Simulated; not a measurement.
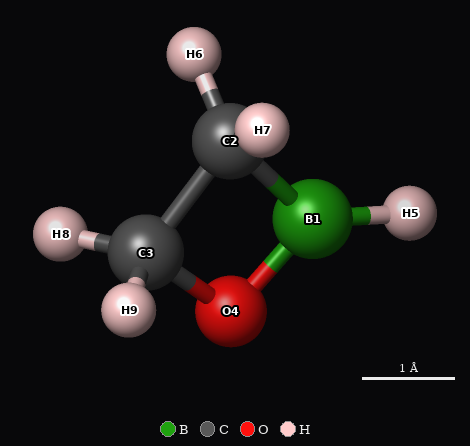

The input geometry (ball-and-stick view, seen at a tilt; atoms are numbered from 1 in the order of the input). Bond lengths as drawn: B–C 1.59 Å, B–H 1.19 Å, B–O 1.35 Å, C–C 1.54 Å, C–H 1.08 Å and C–O 1.44 Å.

Frequency calculation of C2H5BO

C2H5BO, computed with HF/6-31G*, RHF.

The geometry was optimised with HF/6-31G*. Figures and captions count atoms from 1; the log counts them from 0 in places.

**What the program printed**
```
Functional definition: HF
  name "HF"
  exchange = exact_x
  correlation = 0
805 factors; integrals over basis functions are off by at most 3.5e-4 eV
mean field evaluation 1: about -4846.7129 eV, gradient 3.2e1 eV
mean field evaluation 2: about -4846.7108 eV, gradient 3.2e1 eV
mean field evaluation 4: about -4849.0740 eV, gradient 3.8e0 eV
mean field evaluation 8: about -4849.1122 eV, gradient 3.6e-2 eV
mean field -4849.11224346 eV, -178.2015881006 hartree, gradient 3.2e-5 eV, S^2 0.000000; 0 other end points of the search recorded, 0 dependent functions left out
the calculation of the forces begins
reference -4849.11224346 eV, -178.2015881006 hartree; 15, 15 occupied and 55, 55 virtual orbitals, 805 factors
these checks for a lower state are left out or cut short: stability, starts, cluster_reference, orbital_swaps, neighbouring_geometries, increment
805 factors; integrals over basis functions are off by at most 3.5e-4 eV
mean field evaluation 16: about -4849.1122 eV, gradient 1.3e-6 eV
mean field -4849.11216179 eV, -178.2015850995 hartree, gradient 1.3e-6 eV, S^2 0.000000; 0 other end points of the search recorded, 0 dependent functions left out
[... from here on the field's lines of each further geometry are left out, up to the last ...]
the calculation of the forces begins
reference -4849.11222191 eV, -178.2015873089 hartree; 15, 15 occupied and 55, 55 virtual orbitals, 805 factors
these checks for a lower state are left out or cut short: stability, starts, cluster_reference, orbital_swaps, neighbouring_geometries, increment
805 factors; integrals over basis functions are off by at most 3.5e-4 eV
mean field -4849.11222260 eV, -178.2015873342 hartree, gradient 8.3e-6 eV, S^2 0.000000; 0 other end points of the search recorded, 0 dependent functions left out
the calculation of the forces begins
reference -4849.11222260 eV, -178.2015873342 hartree; 15, 15 occupied and 55, 55 virtual orbitals, 805 factors
Total energy: -4849.11224346 eV, -178.2015881006 hartree
Atom 0 at    -0.409450     0.296868    -1.088723 Å, force     0.000677     0.000283     0.000084 eV/Å
Atom 1 at     0.510063     0.623201     0.171154 Å, force    -0.000420     0.000211    -0.000326 eV/Å
Atom 2 at    -0.100708    -0.721559     0.616209 Å, force     0.000187    -0.000292    -0.000350 eV/Å
Atom 3 at    -0.875032    -0.869882    -0.588605 Å, force    -0.000060     0.000057     0.000423 eV/Å
Atom 4 at    -0.701354     0.766340    -2.139844 Å, force    -0.000087    -0.000355     0.000251 eV/Å
Atom 5 at     0.241820     1.474909     0.785516 Å, force     0.000077     0.000456     0.000220 eV/Å
Atom 6 at     1.584502     0.614644     0.028529 Å, force    -0.000243    -0.000089    -0.000002 eV/Å
Atom 7 at    -0.753133    -0.684547     1.478480 Å, force    -0.000136     0.000142    -0.000166 eV/Å
Atom 8 at     0.591792    -1.546274     0.720186 Å, force     0.000005    -0.000413    -0.000134 eV/Å
Dipole moment:     0.240035     0.151381     0.253712 e Å
Vibrations: 260.77 653.30 857.04 885.38 893.60 993.37 1083.82 1092.30 1177.87 1290.00 1290.81 1321.12 1334.72 1524.14 1597.12 1676.99 2791.38 3240.05 3254.60 3282.28 3309.05 cm⁻¹, zero-point energy 2.095936 eV
```

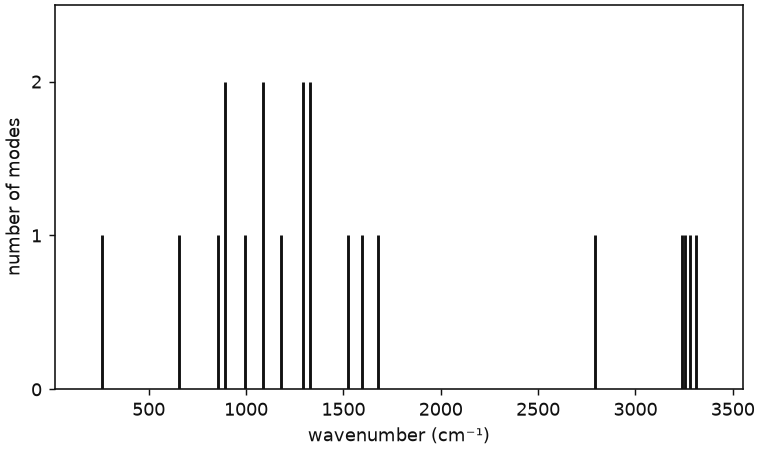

Harmonic vibrational wavenumbers from the force constants; neighbouring modes closer than 14 cm⁻¹ are counted in one stick. 21 modes from 261 to 3309 cm⁻¹, none imaginary.

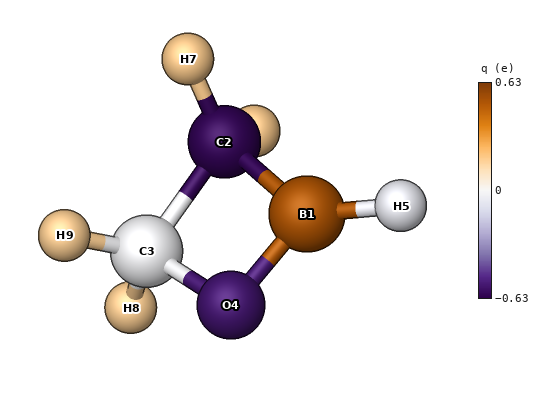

Mulliken charges, as the colour of each atom (ball-and-stick view, seen at a tilt; atoms are numbered from 1 in the order of the input; Mulliken charges depend strongly on the basis). By element: B +0.51, C −0.60 to −0.02, O −0.55 and H −0.05 to +0.18 e.

This output came from the following input.

**Input file**
```yaml
crystal:
  periodic: [false, false, false]
  atoms:
    - {symbol: B, position_ang: [-0.409450, 0.296868, -1.088723]}
    - {symbol: C, position_ang: [0.510063, 0.623201, 0.171154]}
    - {symbol: C, position_ang: [-0.100708, -0.721559, 0.616209]}
    - {symbol: O, position_ang: [-0.875032, -0.869882, -0.588605]}
    - {symbol: H, position_ang: [-0.701354, 0.766340, -2.139844]}
    - {symbol: H, position_ang: [0.241820, 1.474909, 0.785516]}
    - {symbol: H, position_ang: [1.584502, 0.614644, 0.028529]}
    - {symbol: H, position_ang: [-0.753133, -0.684547, 1.478480]}
    - {symbol: H, position_ang: [0.591792, -1.546274, 0.720186]}
basis:
  gaussian: {orbitals: "6-31G*"}
hamiltonian: {xc: hf}
phonons: {temperatures: {t_min: 298.15, t_max: 298.15, t_step: 1}}
```

Launch command:
```bash
dft run molecule.yaml --threads 1 --pin off --max-ram 3480MiB --events-out events.jsonl --progress --plain --runs-dir runs
```

**Key numbers**

- outcome: converged
- total energy: −178.201588 hartree
- basis functions: 70
- largest force: 0.001 eV/Å
- zero-point energy: 0.077024 hartree
- dipole moment: 1.83 D
- wavenumbers, lowest and highest: 261 and 3309 cm⁻¹
- hardware: 1 thread of AMD EPYC (Zen 5), 16 GiB of memory available, shared host
- wall time: 25 s
- peak memory: 0.12 GiB
